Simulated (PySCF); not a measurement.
```xyz
16

O    -0.8563    1.4304   -0.3576
C    -1.8184    0.7226   -0.2320
C    -1.7606   -0.7457    0.0168
C    -0.3788   -1.1931    0.4694
Si    1.0330   -0.4975   -0.6340
Si    2.1205    1.3117    0.2897
H    -2.8396    1.1409   -0.3187
H    -2.5443   -1.0220    0.7288
H    -2.0181   -1.2227   -0.9358
H    -0.3522   -2.2821    0.4831
H    -0.2272   -0.8647    1.4990
H     0.4750   -0.3262   -1.9845
H     1.9423   -1.6542   -0.7978
H     3.5344    1.0027    0.5474
H     1.5618    1.7133    1.5858
H     2.1209    2.4957   -0.5684
```

Geometry: GFN2-xTB.

All numbers below come from PySCF 2.14.0, PBE0/pcSseg-1, SCF density, gas phase, non-relativistic.

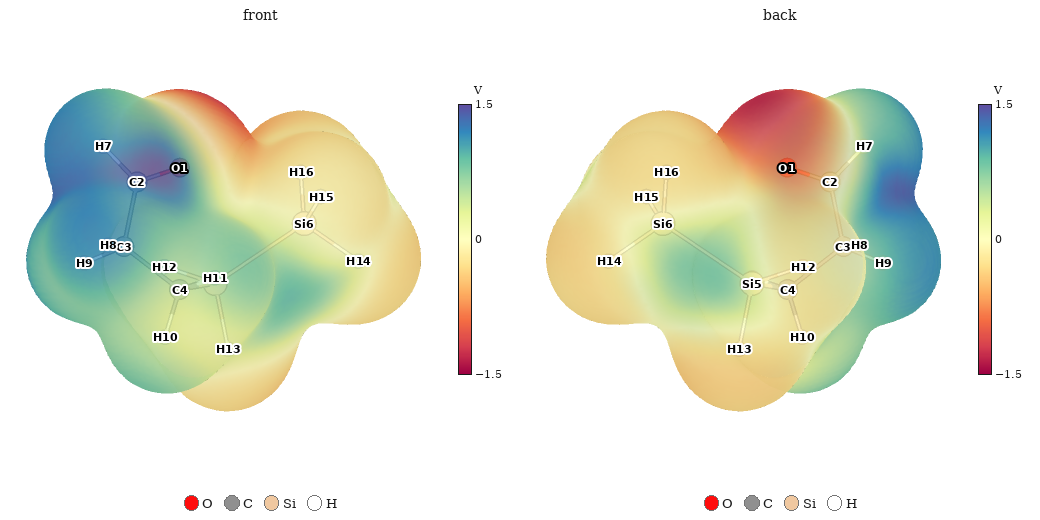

C3H10OSi2 (SMILES O=CCC[SiH2][SiH3]). The electrostatic potential painted on the density surface at 0.002 e/bohr³, seen from the front and from behind; the colour scale runs from red (negative) to blue (positive).

Q: Describe the electrostatic potential map.

A: The most negative region (about −1.3 V) lies over O1, the most positive (about +1.4 V) over the π face of C2. O1 is a likely acceptor of a hydrogen bond.

Q: What dipole moment does the calculation give?

A: Its dipole moment is 3.61 D.

Time and hardware: the PBE0/pcSseg-1 NMR shielding run behind this (16 atoms in its input) took 50 s (wall time) on one thread of Arm Neoverse N1, with a peak memory of 0.75 GiB. The host was shared with other jobs, which can slow a run.
